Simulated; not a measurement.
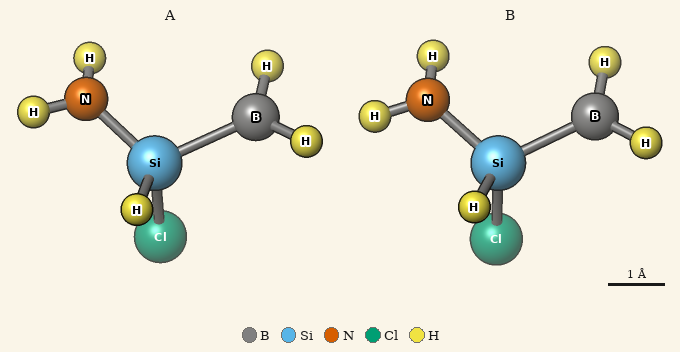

Two geometries of BSiNH$_{5}$Cl, drawn at one scale. One is the start of a relaxation, the other its converged end. A ball-and-stick model, seen face on.

Method: RHF/def2-SVP. (no spin polarisation; force threshold 0.015 eV/Å; at most 40 steps)

Which one is relaxed?

Answer. Structure A is the relaxed one. The run was meant to prepare an end point of a later path (torsion) calculation, from a guessed geometry; whether the relaxed structure still is that end point isn't judged here. An H atom moves most after the best rigid fit: 0.17 Å. Largest moves by element: H 0.17 Å, Cl 0.12 Å, Si 0.07 Å, N 0.04 Å, B 0.03 Å. Among the contacts that change: B–Si 1.953 → 2.021 Å, Cl–Si 2.083 → 2.116 Å, B–H 1.169 → 1.199 Å, N–Si 1.726 → 1.712 Å. Bond angles that change, for instance: N–Si–H 101.8° → 107.3°, B–Si–H 122.6° → 117.3°, B–Si–Cl 105.5° → 101.1°. Over 6 accepted moves (7 points after the start) the energy falls by 14.4 kJ/mol. The largest force component goes from 1.5 to 0.0056 eV/Å. The line search rejected the trial step at point 5 of the run, counted from 0.

Time and hardware: the run behind this (9 atoms in its input) needed 16 s of wall time on one thread of Arm Neoverse V2, with a peak memory of 0.16 GiB. The command was `dft run input.yaml --threads 1 --pin off --max-ram 2048MiB --backend cpu --events-out ev --progress --plain --runs-dir out`. The host was shared, so the time is rough. The program was a development build.
